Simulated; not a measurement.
# Tl3I: structure types compared

Aim: relax 2 candidate structures of Tl3I by the same steps and rank them by energy.

Method: DFT PBE, scalar-relativistic, plane waves, PAW.

**1. The starting structure**

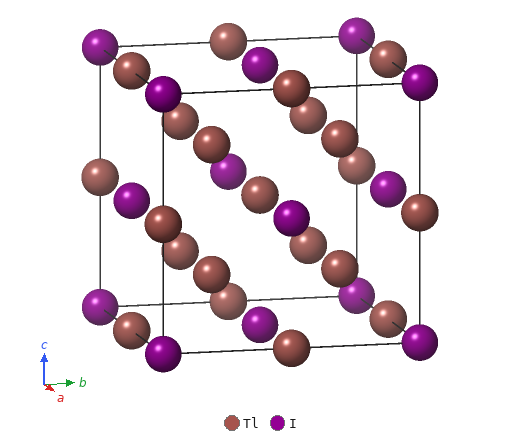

The starting structure, seen slightly off an axis (thallium brown, iodine purple). Atoms on the faces are drawn again on the opposite ones. The cell drawn here is the conventional one.

Coordinates:

```cif
data_structure
_symmetry_space_group_name_H-M 'Fm-3m'
_symmetry_Int_Tables_number 225
_cell_length_a 8.4014
_cell_length_b 8.4014
_cell_length_c 8.4014
_cell_angle_alpha 90.000
_cell_angle_beta 90.000
_cell_angle_gamma 90.000
_cell_volume 593.01
loop_
_atom_site_label
_atom_site_type_symbol
_atom_site_symmetry_multiplicity
_atom_site_Wyckoff_symbol
_atom_site_fract_x
_atom_site_fract_y
_atom_site_fract_z
_atom_site_occupancy
Tl1 Tl 4 b 0.50000 0.00000 0.00000 1
Tl2 Tl 8 c 0.25000 0.75000 0.75000 1
I1 I 4 a 0.00000 0.00000 0.00000 1
```

This is candidate A: anti-BiF3 (D0_3) type (Fm-3m, No. 225).

**2. Quick check of gap, pressure and forces (candidate A)**

The input, input.yaml:

```yaml
crystal:
  lattice:
    - [0.0, 4.2007137116, 4.2007137116]
    - [4.2007137116, 0.0, 4.2007137116]
    - [4.2007137116, 4.2007137116, 0.0]
  atoms:
    - { symbol: Tl, position: [0.5, 0.5, 0.5] }
    - { symbol: Tl, position: [0.25, 0.25, 0.25] }
    - { symbol: Tl, position: [0.75, 0.75, 0.75] }
    - { symbol: I, position: [0.0, 0.0, 0.0] }
basis:
  ecutwfc: 420
kpoints:
  mp_grid: { grid: [4, 4, 4] }
hamiltonian:
  xc: pbe
scf:
  occupations: { method: gaussian, width: 0.1 }
  lower_state_search: "off"
output:
  forces: true
  stress: true
  eigenvalues: true
```

Launch:

```
> dft run input.yaml --threads 1 --pin off --max-ram 2560MiB --backend cpu --events-out ev --progress --plain --runs-dir out
```

Standard output, cut to the lines that bear on the results:

```text
[...]
SCF converged after 6 iterations
Free energy (F): -41845.596439 eV
[...]
E sigma→0 (E₀):  -41845.574835 eV
Entropy (-TS):   -0.043207 eV (-10.802 meV/atom)
Fermi energy:    7.684321 eV
[...]
--- Forces (eV/Å), atoms counted from 1 ---
  atom   1  Tl     0.00000000    -0.00000000    -0.00000000
  atom   2  Tl     0.00000000     0.00000000     0.00000000
  atom   3  Tl    -0.00000000     0.00000000     0.00000000
  atom   4  I     -0.00000000    -0.00000000    -0.00000000
[...]
--- Stress (GPa, compression-positive) ---
       -0.630295      -0.000000       0.000000
       -0.000000      -0.630295       0.000000
        0.000000      -0.000000      -0.630295
  P = ⅓ Tr σ = -0.6303 GPa (-6.303 kbar)
--- Band table (eV; the first three rows and the last of 8) ---
[...]
```

Wall time 2.8 s (1 thread of AMD EPYC 7R43 (Zen 3), shared host); peak memory 0.43 GiB.

The probe gives pressure -0.6 GPa, largest force 0.00 eV/Å, gap on this mesh none (metal). The gap decides the next run's mesh: 10×10×10 points.

**3. Relaxing cell and atoms (candidate A)**

input.yaml, as its differences from that of step 2:

```diff
@@ -13,3 +13,3 @@
 kpoints:
-  mp_grid: { grid: [4, 4, 4] }
+  mp_grid: { grid: [10, 10, 10] }
 hamiltonian:
@@ -18,3 +18,2 @@
   occupations: { method: gaussian, width: 0.1 }
-  lower_state_search: "off"
 output:
@@ -23 +22,6 @@
   eigenvalues: true
+relax:
+  adjacent_minimum: "off"
+  f_tol: 0.01
+  max_steps: 80
+  cell: { stress_tol: 0.05 }
```

Launch:

```
> dft run input.yaml --threads 1 --pin off --max-ram 2560MiB --backend cpu --events-out ev --progress --plain --runs-dir out
```

Standard output:

```text
Warning: RAYON_NUM_THREADS=1 ignored (pool sized by the plan → 1); use --threads N
Engine: dft, x86_64-unknown-linux-gnu
Pseudopotentials: kind: paw
Pseudopotential: Tl, paw, valence charge 13, recommended cutoff 420 eV (normal), Tl.paw
Pseudopotential: I, paw, valence charge 17, recommended cutoff 420 eV (normal), I.paw
Functional definition: PBE
  parameter kappa = 0.804
  parameter beta = 0.06672455060314922
  exchange = pbe_x(kappa = kappa, mu = beta*pi^2/3)
  correlation = pbe_c(beta = beta)
Crystal: 4 atoms, lattice volume = 148.252 Å³
Basis set: ecut = 420 eV, 2891 PW (Γ), exchange–correlation on 80×80×80 points (8 copies of the dense FFT grid, shifted against one another)
Bands: 34, of which v1, the nominal top of the filled ones, is band 28 counted from 1 (27 counted from 0)
Symmetry: 48 space group operations
Space group: Fm-3m (ITA 225), of the structure as read, at distance tolerance 5.3e-5 Å
k-points: 47 of 1000
Non-local potential: Tl, projectors of the file, l = 0: 2, l = 1: 2, l = 2: 2, l = 3: 1
Non-local potential: I, projectors of the file, l = 0: 2, l = 1: 2, l = 2: 2, l = 3: 2
PAW form: soft (Blöchl's): semilocal exchange-correlation on the pseudo side does not see the compensation charge
PAW one-centre angular grid: Tl, 590 points (default); XC on 64 Gauss nodes
PAW one-centre angular grid: I, 590 points (default); XC on 64 Gauss nodes
Initial density: superposition of atomic densities (neutral atoms: chi_scale 0, normalization atom), corrected by the library's trained network
Initial wavefunctions: pseudopotential atomic-orbital guess
Functional: x = pbe(κ = 0.804, μ = 0.2195149727645171), c = pbe(β = 0.06672455060314922)
SCF iter   1: F=—  HF=-41845.674834 eV  |F-HF|=—  |Δ(HF+E_count)|=         —  Δρ=1.05e-3  dr2=3.33e-3  ethr=1.77e-3  ⟨swp⟩=8.2  Hψ=7162  notcnv=0
preconditioner: auto → Kerker (q_TF=auto, 2.320 Å⁻¹)  [metal: Δε(μ)=0.039 eV  Ē_g=11.705 eV  σ=0.100 eV  W_gap=0.21  n_scr=26 (ndim 8)  ℏωp=20.7 eV  f_vac=0.000  D(μ)=3.86/eV (n_scr^D=26)]
SCF iter   2: F=—  HF=-41845.670731 eV  |F-HF|=—  |Δ(HF+E_count)|=   4.10e-3  Δρ=6.67e-4  dr2=1.39e-3  ethr=5.94e-6  ⟨swp⟩=2.0  Hψ=3260  notcnv=0
SCF iter   3: F=—  HF=-41845.670642 eV  |F-HF|=—  |Δ(HF+E_count)|=   8.92e-5  Δρ=2.86e-4  dr2=3.45e-4  ethr=2.48e-6  ⟨swp⟩=2.1  Hψ=2859  notcnv=0
SCF iter   4: F=—  HF=-41845.670581 eV  |F-HF|=—  |Δ(HF+E_count)|=   6.13e-5  Δρ=1.65e-4  dr2=5.03e-5  ethr=6.16e-7  ⟨swp⟩=2.0  Hψ=1788  notcnv=0
SCF iter   5: F=—  HF=-41845.670577 eV  |F-HF|=—  |Δ(HF+E_count)|=   3.20e-6  Δρ=4.36e-5  dr2=2.92e-6  ethr=8.98e-8  ⟨swp⟩=2.0  Hψ=2879  notcnv=0
SCF iter   6: F=—  HF=-41845.670576 eV  |F-HF|=—  |Δ(HF+E_count)|=   1.28e-6  Δρ=1.16e-5  dr2=1.66e-7  ethr=5.22e-9  ⟨swp⟩=2.0  Hψ=2872  notcnv=0
SCF iter   7: F=-41845.670576 eV  HF=-41845.670576 eV  |F-HF|=4.80e-10  |Δ(HF+E_count)|=   4.00e-8  Δρ=1.79e-6  dr2=8.30e-9  ethr=1.79e-10  ⟨swp⟩=9.3  Hψ=7287  notcnv=0
SCF 1 converged in 7 iterations: F = -41845.670576 eV  dr2 = 8.30e-9
relax step   1: F+E_penalty+E_count = -41845.67057614 eV  Δ(F+E_penalty+E_count) = +0.000e0 eV  max|allowed force component| = 2.313e-18 eV/Å  Δτ_max = 0.0000 Å  P = -0.629 GPa  Ω = 148.252 Å³  (7 SCF iters, dr2 threshold 1.00e-7 eV, accepted)
Crystal: 4 atoms, lattice volume = 145.667 Å³
Basis set: ecut = 420 eV, 2741 PW (Γ), exchange–correlation on 80×80×80 points (8 copies of the dense FFT grid, shifted against one another)
Initial density: handed on by an earlier stage of this run
Initial wavefunctions: those handed on with the density
iter 1 solved again at ethr=6.62e-6 eV; its pass at ethr=3.10e-3 eV (dr2=3.71e-3 eV) is discarded
SCF iter   1: F=—  HF=-41845.680251 eV  |F-HF|=—  |Δ(HF+E_count)|=         —  Δρ=7.99e-4  dr2=3.74e-3  ethr=6.62e-6  ⟨swp⟩=1.4  Hψ=7993  notcnv=0
preconditioner: auto → Kerker (q_TF=auto, 2.326 Å⁻¹)  [metal: Δε(μ)=0.024 eV  Ē_g=11.741 eV  σ=0.100 eV  W_gap=0.14  n_scr=26 (ndim 8)  ℏωp=20.9 eV  f_vac=0.000  D(μ)=3.76/eV (n_scr^D=26)]
SCF iter   2: F=—  HF=-41845.679508 eV  |F-HF|=—  |Δ(HF+E_count)|=   7.43e-4  Δρ=4.68e-4  dr2=1.42e-3  ethr=6.62e-6  ⟨swp⟩=1.0  Hψ=1602  notcnv=0
SCF iter   3: F=—  HF=-41845.679101 eV  |F-HF|=—  |Δ(HF+E_count)|=   4.07e-4  Δρ=1.42e-4  dr2=4.80e-5  ethr=2.53e-6  ⟨swp⟩=2.0  Hψ=2588  notcnv=0
SCF iter   4: F=—  HF=-41845.679105 eV  |F-HF|=—  |Δ(HF+E_count)|=   4.13e-6  Δρ=5.86e-5  dr2=1.05e-5  ethr=8.57e-8  ⟨swp⟩=2.0  Hψ=2512  notcnv=0
SCF iter   5: F=—  HF=-41845.679104 eV  |F-HF|=—  |Δ(HF+E_count)|=   7.16e-7  Δρ=1.18e-5  dr2=5.08e-7  ethr=1.87e-8  ⟨swp⟩=2.0  Hψ=2922  notcnv=0
SCF iter   6: F=-41845.679104 eV  HF=-41845.679104 eV  |F-HF|=2.23e-9  |Δ(HF+E_count)|=   1.18e-7  Δρ=2.87e-6  dr2=2.19e-8  ethr=7.14e-10  ⟨swp⟩=6.9  Hψ=7118  notcnv=0
SCF 2 converged in 6 iterations: F = -41845.679104 eV  dr2 = 2.19e-8
relax step   2: F+E_penalty+E_count = -41845.67910437 eV  Δ(F+E_penalty+E_count) = -8.528e-3 eV  max|allowed force component| = 5.204e-17 eV/Å  Δτ_max = 0.0000 Å  P = -0.362 GPa  Ω = 145.667 Å³  energy of the carried Pulay correction = +4.955e-4 eV  (6 SCF iters, dr2 threshold 4.00e-7 eV, accepted)
Crystal: 4 atoms, lattice volume = 142.301 Å³
Basis set: ecut = 420 eV, 2733 PW (Γ), exchange–correlation on 80×80×80 points (8 copies of the dense FFT grid, shifted against one another)
iter 1 solved again at ethr=1.14e-5 eV; its pass at ethr=3.10e-3 eV (dr2=6.39e-3 eV) is discarded
SCF iter   1: F=—  HF=-41845.685288 eV  |F-HF|=—  |Δ(HF+E_count)|=         —  Δρ=1.06e-3  dr2=6.42e-3  ethr=1.14e-5  ⟨swp⟩=1.2  Hψ=7979  notcnv=0
preconditioner: auto → Kerker (q_TF=auto, 2.336 Å⁻¹)  [metal: Δε(μ)=0.049 eV  Ē_g=11.794 eV  σ=0.100 eV  W_gap=0.26  n_scr=26 (ndim 8)  ℏωp=21.1 eV  f_vac=0.000  D(μ)=3.73/eV (n_scr^D=26)]
SCF iter   2: F=—  HF=-41845.684007 eV  |F-HF|=—  |Δ(HF+E_count)|=   1.28e-3  Δρ=6.26e-4  dr2=2.44e-3  ethr=1.14e-5  ⟨swp⟩=1.1  Hψ=1604  notcnv=0
SCF iter   3: F=—  HF=-41845.683305 eV  |F-HF|=—  |Δ(HF+E_count)|=   7.01e-4  Δρ=1.85e-4  dr2=7.94e-5  ethr=4.36e-6  ⟨swp⟩=2.0  Hψ=2645  notcnv=0
SCF iter   4: F=—  HF=-41845.683318 eV  |F-HF|=—  |Δ(HF+E_count)|=   1.24e-5  Δρ=7.33e-5  dr2=1.61e-5  ethr=1.42e-7  ⟨swp⟩=2.0  Hψ=2573  notcnv=0
SCF iter   5: F=—  HF=-41845.683317 eV  |F-HF|=—  |Δ(HF+E_count)|=   1.11e-6  Δρ=1.39e-5  dr2=7.11e-7  ethr=2.87e-8  ⟨swp⟩=2.0  Hψ=2919  notcnv=0
SCF iter   6: F=-41845.683317 eV  HF=-41845.683317 eV  |F-HF|=2.14e-9  |Δ(HF+E_count)|=   1.81e-7  Δρ=3.31e-6  dr2=2.76e-8  ethr=5.85e-10  ⟨swp⟩=7.1  Hψ=7134  notcnv=0
SCF 3 converged in 6 iterations: F = -41845.683317 eV  dr2 = 2.76e-8
relax step   3: F+E_penalty+E_count = -41845.68331689 eV  Δ(F+E_penalty+E_count) = -4.213e-3 eV  max|allowed force component| = 2.197e-17 eV/Å  Δτ_max = 0.0000 Å  P = +0.034 GPa  Ω = 142.301 Å³  energy of the carried Pulay correction = +1.163e-3 eV  (6 SCF iters, dr2 threshold 3.28e-7 eV, accepted)
Initial wavefunctions: pseudopotential atomic-orbital guess (no wavefunctions were taken with the density)
iter 1 solved again at ethr=7.44e-8 eV; its pass at ethr=3.10e-3 eV (dr2=4.17e-5 eV) is discarded
SCF iter   1: F=—  HF=-41845.682133 eV  |F-HF|=—  |Δ(HF+E_count)|=         —  Δρ=6.09e-5  dr2=1.01e-6  ethr=7.44e-8  ⟨swp⟩=3.6  Hψ=11652  notcnv=0
preconditioner: auto → Kerker (q_TF=auto, 2.336 Å⁻¹)  [metal: Δε(μ)=0.048 eV  Ē_g=11.791 eV  σ=0.100 eV  W_gap=0.26  n_scr=26 (ndim 8)  ℏωp=21.1 eV  f_vac=0.000  D(μ)=3.72/eV (n_scr^D=26)]
SCF iter   2: F=—  HF=-41845.682139 eV  |F-HF|=—  |Δ(HF+E_count)|=   5.29e-6  Δρ=3.12e-5  dr2=2.14e-7  ethr=1.81e-9  ⟨swp⟩=2.4  Hψ=2861  notcnv=0
SCF iter   3: F=—  HF=-41845.682139 eV  |F-HF|=—  |Δ(HF+E_count)|=   3.77e-7  Δρ=5.69e-6  dr2=1.26e-8  ethr=3.83e-10  ⟨swp⟩=2.0  Hψ=2617  notcnv=0
SCF iter   4: F=—  HF=-41845.682139 eV  |F-HF|=—  |Δ(HF+E_count)|=   1.42e-8  Δρ=4.78e-7  dr2=5.78e-10  ethr=2.25e-11  ⟨swp⟩=2.7  Hψ=2589  notcnv=0
SCF iter   5: F=—  HF=-41845.682139 eV  |F-HF|=—  |Δ(HF+E_count)|=  2.91e-11  Δρ=1.68e-7  dr2=6.45e-11  ethr=1.03e-12  ⟨swp⟩=2.1  Hψ=2517  notcnv=0
SCF iter   6: F=-41845.682139 eV  HF=-41845.682139 eV  |F-HF|=0.00e0  |Δ(HF+E_count)|=  1.46e-11  Δρ=4.23e-8  dr2=3.98e-12  ethr=1.00e-12  ⟨swp⟩=5.9  Hψ=6683  notcnv=0
SCF 4 converged in 6 iterations: F = -41845.682139 eV  dr2 = 3.98e-12
relax step   4: F+E_penalty+E_count = -41845.68213901 eV  Δ(F+E_penalty+E_count) = +1.178e-3 eV  max|allowed force component| = 1.850e-17 eV/Å  Δτ_max = 0.0000 Å  P = +0.034 GPa  Ω = 142.301 Å³  stress off target by 3.35e-2 GPa  SCF on the basis re-selected at this cell (its energy is not comparable with the rows above)  (6 SCF iters)
basis re-selected at this cell: Δ(F+E_penalty+E_count) = +1.178e-3 eV, ΔP = -0.001 GPa vs the last step (what re-selecting the basis moved, of the pressure what is left beyond the Pulay correction that the steps carried, after the strain that the cell walked since its last selection, with what the two solves' SCF thresholds leave and, on support functions, any second-order correction that the steps lacked; it is no measure of the basis error at this ecutwfc). This SCF's stress stands 3.35e-2 GPa from its target on what of the cell is left free (relax.cell.stress_tol is 5.00e-2 GPa) and its largest allowed force component is 1.85e-17 eV/Å (relax.f_tol is 1.00e-2 eV/Å): within both
SCF converged after 6 iterations
Free energy (F): -41845.682139 eV
Harris-Foulkes:  -41845.682139 eV  (|F-HF|=0.00e0)
Internal energy: -41845.663546 eV  (E = F + TS)
E sigma→0 (E₀):  -41845.672842 eV
Entropy (-TS):   -0.018593 eV (-4.648 meV/atom)
Fermi energy:    8.167250 eV
--- Per-component energies (eV) ---
  E_band       = -433.732468
  E_kinetic    = 1185.265194
  E_local      = -4844.870297  (includes V_loc(G=0)·N_el)
  E_nonlocal   = 860.439665
  E_hartree    = 2073.679090
  E_xc         = -819.375122
  E_vxc        = -553.255910  (∫ρ·V_xc dr)
  E_paw        = -35304.947768  (= ΣΔE_a)
  E_vpaw       = -1228.669401  (= ΣTr[D̂ρ^β])
  E_aug_tail   = 0.000070  (compensation charges beyond the density's cutoff)
  E_ewald      = -4995.854378
  E_smearing   = -0.018593  (= −TS)
  E_closure    = 0.000000  (closes the sum)
  Σ components = -41845.682139   (vs F -41845.682139, Δ=0.00e0)
--- Forces (eV/Å), atoms counted from 1 ---
  atom   1  Tl     0.00000000    -0.00000000    -0.00000000
  atom   2  Tl     0.00000000    -0.00000000    -0.00000000
  atom   3  Tl    -0.00000000     0.00000000     0.00000000
  atom   4  I      0.00000000    -0.00000000     0.00000000
  max |Σ_I F_I| component: 1.34e-28 eV/Å
--- Stress (GPa, compression-positive) ---
        0.033526      -0.000000       0.000000
       -0.000000       0.033526       0.000000
       -0.000000       0.000000       0.033526
  P = ⅓ Tr σ = 0.0335 GPa (0.335 kbar)
--- Band table (eV; the first three rows and the last of 47) ---
  k-point 0: bands = ["-37.5258", "-37.5258", "-37.5258", "-37.5244", "-37.5244", "-5.2016", "-3.6893", "-3.6893", "-3.6644", "-3.6644", "-3.6644", "-3.5759", "-3.5759", "-3.5759", "-3.4414", "-3.4414", "-3.4181", "-3.4181", "-3.3833", "-3.3833", "-3.3833", "0.3271", "3.2949", "4.5170", "4.8721", "4.8721", "4.8721", "8.3375", "8.3375", "8.3375", "9.0180", "9.0180", "9.0180", "12.8556"]
  k-point 1: bands = ["-37.5258", "-37.5258", "-37.5258", "-37.5244", "-37.5244", "-5.1950", "-3.6843", "-3.6843", "-3.6717", "-3.6701", "-3.6701", "-3.5691", "-3.5691", "-3.5548", "-3.4429", "-3.4429", "-3.4241", "-3.4241", "-3.3931", "-3.3810", "-3.3810", "0.3408", "3.2131", "4.3480", "4.8500", "4.8500", "4.9025", "8.2869", "8.2869", "8.3221", "9.0905", "9.0905", "9.6587", "13.0652"]
  k-point 2: bands = ["-37.5258", "-37.5258", "-37.5258", "-37.5244", "-37.5244", "-5.1785", "-3.6848", "-3.6848", "-3.6732", "-3.6673", "-3.6673", "-3.5536", "-3.5536", "-3.5218", "-3.4499", "-3.4499", "-3.4365", "-3.4365", "-3.4123", "-3.3770", "-3.3770", "0.3836", "2.9395", "4.0164", "4.7963", "4.7963", "5.0238", "8.1117", "8.1117", "8.7423", "9.3765", "9.3765", "10.8625", "12.6265"]
  k-point 46: bands = ["-37.5258", "-37.5258", "-37.5258", "-37.5244", "-37.5244", "-5.1342", "-3.7113", "-3.7037", "-3.6873", "-3.5971", "-3.5554", "-3.5414", "-3.5367", "-3.5094", "-3.4904", "-3.4750", "-3.4526", "-3.4313", "-3.4170", "-3.3841", "-3.3405", "1.3948", "1.7289", "1.7917", "4.7552", "5.1474", "5.7905", "7.0948", "9.1292", "9.7264", "10.8506", "11.8221", "12.3940", "12.4888"]
--- Relaxed structure (3 steps of the walk, 3 accepted, 1 SCFs on fresh bases) ---
  F+E_penalty+E_count = -41845.68213901 eV   max|allowed force component| = 1.850e-17 eV/Å   (the final SCF, on the basis selected at the relaxed cell)
  cell:  # Å, volume = 142.3007 Å³
    - [2.420301715625404e-34, 4.143738361077262, 4.143738361077262]
    - [4.143738361077262, -2.3820864253786882e-33, 4.143738361077262]
    - [4.143738361077262, 4.143738361077262, -1.9871950928292798e-33]
  atoms:
    - { symbol: Tl, position: [0.5, 0.5, 0.5] }
    - { symbol: Tl, position: [0.25, 0.25, 0.25] }
    - { symbol: Tl, position: [0.7500000000000001, 0.7500000000000001, 0.7500000000000001] }
    - { symbol: I, position: [1.499153596546009e-35, 7.455472166795003e-35, 8.42481040567666e-36] }
```

Run time: 61 s. Hardware: 1 thread of AMD EPYC 7R43 (Zen 3), shared host; peak memory 0.55 GiB.

The steps of the relaxation:

| step | E - E(step 1) (eV/cell) | largest force component (eV/Å) | pressure (GPa) | volume (Å³) |
| --- | --- | --- | --- | --- |
| 1 | 0.0000 | 0.0000 | -0.63 | 148.25 |
| 2 | -0.0085 | 0.0000 | -0.36 | 145.67 |
| 3 | -0.0127 | 0.0000 | 0.03 | 142.30 |
| 4 | -0.0116 | 0.0000 | 0.03 | 142.30 |

Step 1 is the start. Step 4 repeats the geometry before it on a plane-wave basis chosen anew for that cell, so its energy need not be comparable with the rows above.

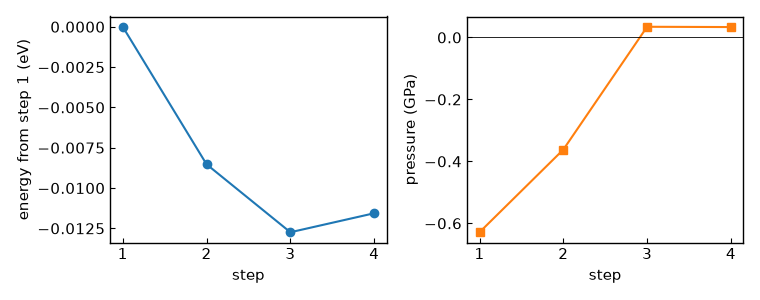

Energy and pressure along the relaxation.

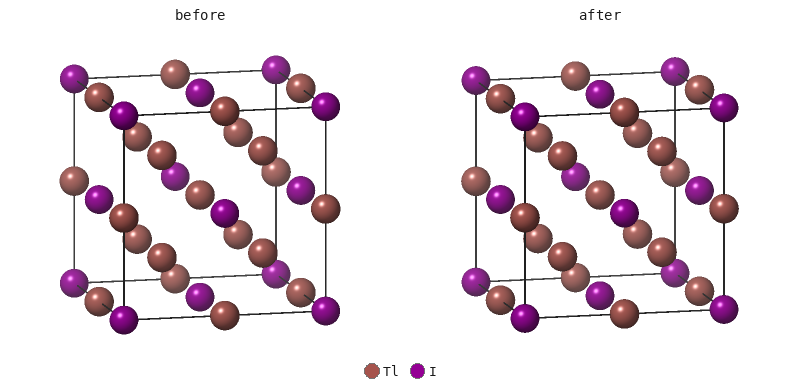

The structure before (left) and after (right) the relaxation, drawn at the same scale.

Lengths and angles in the start's conventional setting:

|  | before | after | change |
| --- | --- | --- | --- |
| a (Å) | 8.401 | 8.287 | -1.4 % |
| b (Å) | 8.401 | 8.287 | -1.4 % |
| c (Å) | 8.401 | 8.287 | -1.4 % |
| volume (Å³/atom) | 37.06 | 35.58 | -4.0 % |
| shortest distance (Å) | 3.638 | 3.589 | -1.4 % |
| space group (0.01 Å) | Fm-3m | Fm-3m | same |

The run keeps the 48 symmetry operations of the start, so it could not have lowered the symmetry.

**4. Candidate B: Cu3Au (L1_2) type (Pm-3m, No. 221)**

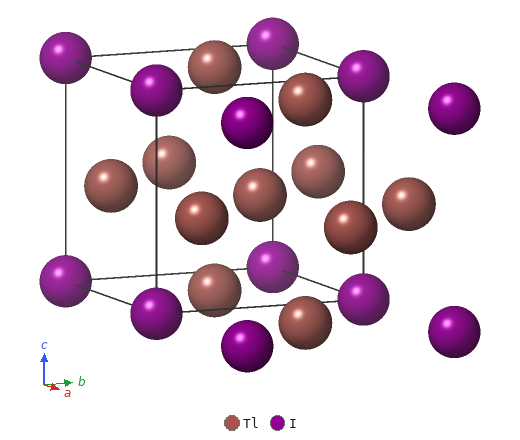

The start of candidate B, seen slightly off an axis (thallium brown, iodine purple); 2×1×1 cells, with atoms on the faces drawn twice.

```xyz
4
Lattice="5.0243 0.0000 0.0000 0.0000 5.0243 0.0000 0.0000 0.0000 5.0243" Properties=species:S:1:pos:R:3 pbc="T T T"
Tl    0.0000    2.5121    2.5121
Tl    2.5121    0.0000    2.5121
Tl    2.5121    2.5121    0.0000
I     0.0000    0.0000    0.0000
```

[end of part 1 of 3]
